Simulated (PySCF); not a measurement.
**One shape, several levels: C4H6O3 (acetic anhydride)**

We compute a comparison of 6 runs (BLYP/6-31G*, PBE/6-31G*, SVWN5/6-31G*, r2SCAN/6-31G*, revPBE/6-31G*, CCSD(T)/6-31G*) of C4H6O3 (acetic anhydride). 

Program for the calculation: PySCF 2.14.0.

## Step 1: Starting point

The species is C4H6O3 (13 atoms), meant as a singlet with charge 0. SMILES: `CC(=O)OC(C)=O`. Geometry: relaxed at GFN2-xTB. This is one conformer, not always the lowest.

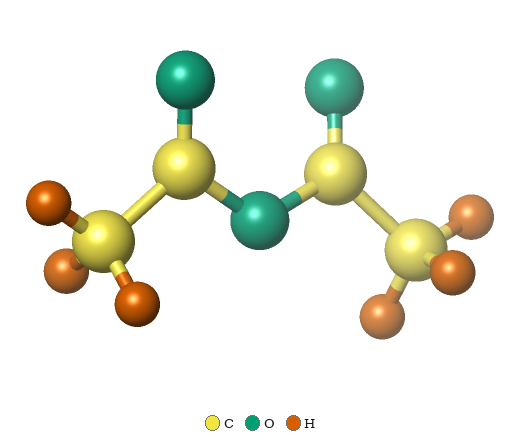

Viewed from a chosen angle; carbon yellow, oxygen teal, hydrogen orange.

## Step 2: The energy at BLYP/6-31G(d) (spherical functions) (run 1)

job.py

```python
from pyscf import gto, dft

mol = gto.M(
    atom=[
    ('C', (0.772850, -0.770170, 2.085330)),
    ('C', (1.057120, -0.559600, 0.626190)),
    ('O', (2.053950, -0.851720, 0.048060)),
    ('O', (-0.052040, 0.000690, 0.031050)),
    ('C', (-0.037520, 0.538140, -1.237300)),
    ('C', (-1.451320, 0.784710, -1.678340)),
    ('O', (0.950360, 0.788560, -1.849510)),
    ('H', (-0.167460, -1.302280, 2.202340)),
    ('H', (1.584890, -1.330150, 2.537620)),
    ('H', (0.676440, 0.197520, 2.572770)),
    ('H', (-1.450410, 1.334600, -2.613770)),
    ('H', (-1.953460, -0.170630, -1.813590)),
    ('H', (-1.983400, 1.340320, -0.910840)),
],
    spin=0,
    charge=0,
    basis='6-31g*',
    verbose=3,
    max_memory=1860,
)

calc0 = dft.RKS(mol)
calc0.xc = 'blyp'
calc0.grids.level = 5
calc0.conv_tol = 1e-10
calc0.kernel()
if not calc0.converged:
    calc0 = calc0.newton().run(calc0.mo_coeff, calc0.mo_occ)

e_tot = calc0.e_tot
print(f'total energy: {e_tot:.8f} hartree')
```

Command:

```console
OMP_NUM_THREADS=1 python job.py
```

Output:

```text
converged SCF energy = -381.606783631178
total energy: -381.60678363 hartree
```

Run time: 76 s. Hardware: 1 thread of Intel Xeon at 2.50GHz (Skylake/Cascade Lake), shared host; peak memory 0.6 GiB.

## Step 3: A single-point energy at PBE/6-31G(d) (spherical functions) (run 2)

input.py

```python
# acetic anhydride
from pyscf import gto, dft

mol = gto.M(
    atom=[
    ('C', (0.772850, -0.770170, 2.085330)),
    ('C', (1.057120, -0.559600, 0.626190)),
    ('O', (2.053950, -0.851720, 0.048060)),
    ('O', (-0.052040, 0.000690, 0.031050)),
    ('C', (-0.037520, 0.538140, -1.237300)),
    ('C', (-1.451320, 0.784710, -1.678340)),
    ('O', (0.950360, 0.788560, -1.849510)),
    ('H', (-0.167460, -1.302280, 2.202340)),
    ('H', (1.584890, -1.330150, 2.537620)),
    ('H', (0.676440, 0.197520, 2.572770)),
    ('H', (-1.450410, 1.334600, -2.613770)),
    ('H', (-1.953460, -0.170630, -1.813590)),
    ('H', (-1.983400, 1.340320, -0.910840)),
],
    basis='6-31g*',
    charge=0,
    spin=0,
    max_memory=1860,
    verbose=3,
)

calc0 = dft.RKS(mol, xc='pbe')
calc0.conv_tol = 1e-10
calc0.grids.level = 5
calc0.kernel()
if not calc0.converged:
    calc0 = calc0.newton().run(calc0.mo_coeff, calc0.mo_occ)

etot = calc0.e_tot
print('E = %.10f Eh' % etot)
```

Command:

```console
OMP_NUM_THREADS=1 python input.py
```

Output:

```text
converged SCF energy = -381.283525505499
E = -381.2835255055 Eh
```

Run time: 70 s. Hardware: 1 thread of Intel Xeon at 2.50GHz (Skylake/Cascade Lake), shared host; peak memory 0.6 GiB.

Runs 3 to 5 aren't shown in full; the table further down has their settings and results.

## Step 4: A single-point energy at CCSD(T)/6-31G(d) (spherical functions) (run 6)

calc.py

```python
from pyscf import gto, scf, cc

mol = gto.M(
    atom='''
C      1.460475    -1.455410     3.940703
C      1.997667    -1.057491     1.183328
O      3.881403    -1.609518     0.090820
O     -0.098341     0.001304     0.058676
C     -0.070903     1.016937    -2.338158
C     -2.742597     1.482887    -3.171603
O      1.795920     1.490162    -3.495067
H     -0.316454    -2.460953     4.161819
H      2.995008    -2.513619     4.795407
H      1.278286     0.373259     4.861831
H     -2.740878     2.522028    -4.939309
H     -3.691504    -0.322444    -3.427188
H     -3.748083     2.532838    -1.721238
''',
    unit='bohr',
    spin=0,
    verbose=3,
    charge=0,
    max_memory=1860,
    basis='6-31g*',
)

mf = scf.RHF(mol)
mf.conv_tol = 1e-10
mf.kernel()
if not mf.converged:
    mf = mf.newton().run(mf.mo_coeff, mf.mo_occ)

mycc = cc.CCSD(mf, frozen=7)
mycc.kernel()
e_t = mycc.ccsd_t()
e_tot = mycc.e_tot + e_t
print('Final energy', e_tot)
```

Command:

```console
OMP_NUM_THREADS=1 python calc.py
```

Output:

```text
converged SCF energy = -379.579137151958
E(CCSD) = -380.6382314013488  E_corr = -1.059094249391229
CCSD(T) correction = -0.034122325598737
Final energy -380.67235372694756
```

Wall time 3.8 min (1 thread of Intel Xeon at 2.50GHz (Skylake/Cascade Lake), shared host); peak memory 1.1 GiB.

## Step 5: Overview of the runs

| run | level | integration grid | frozen core orbitals | energy (Eh) | dipole moment (D) of the reference | HOMO energy (eV) | LUMO energy (eV) | wall time |
| --- | --- | --- | --- | --- | --- | --- | --- | --- |
| 1 | BLYP/6-31G* (spherical functions) | 5 | – | -381.606784 | 3.95 | -5.61 | -1.35 | 76 s |
| 2 | PBE/6-31G* (spherical functions) | 5 | – | -381.283526 | 3.97 | -5.76 | -1.52 | 70 s |
| 3 | SVWN5/6-31G* (spherical functions) | 5 | – | -378.673635 | 4.08 | -5.92 | -1.76 | 45 s |
| 4 | r2SCAN/6-31G* (spherical functions) | 5 | – | -381.516409 | 4.20 | -6.20 | -1.38 | 2.1 min |
| 5 | revPBE/6-31G* (spherical functions) | 5 | – | -381.607805 | 3.94 | -5.71 | -1.44 | 72 s |
| 6 | CCSD(T)/6-31G* (spherical functions) | – | 7 | -380.672354 | 4.80 | -11.78 | 4.03 | 3.8 min |

## Step 6: Results

| quantity | value |
| --- | --- |
| run 6: total energy | -380.67235 Eh |
| run 6: dipole moment (Hartree–Fock density) | 4.80 D |
| run 6: HOMO energy (Hartree–Fock orbitals) | -11.78 eV |
| run 6: LUMO energy (Hartree–Fock orbitals) | 4.03 eV |
| run 6: HOMO–LUMO gap (Hartree–Fock orbitals) | 15.82 eV |
| run 6: correlation energy (7 core orbitals frozen) | -1093.2 mEh |
| run 6: (T) correction | -34.12 mEh |
| run 6: T1 diagnostic | 0.015 |

Over runs 1, 2, 3, 4, 5 the dipole moment (its size) runs from 3.94 D (revPBE/6-31G*) to 4.20 D (r2SCAN/6-31G*). Over runs 1, 2, 3, 4, 5 the HOMO–LUMO gap runs from 4.16 eV (SVWN5/6-31G*) to 4.82 eV (r2SCAN/6-31G*). Totals of different functionals can't be ranked against each other. All runs together took 10 min, the longest 3.8 min.
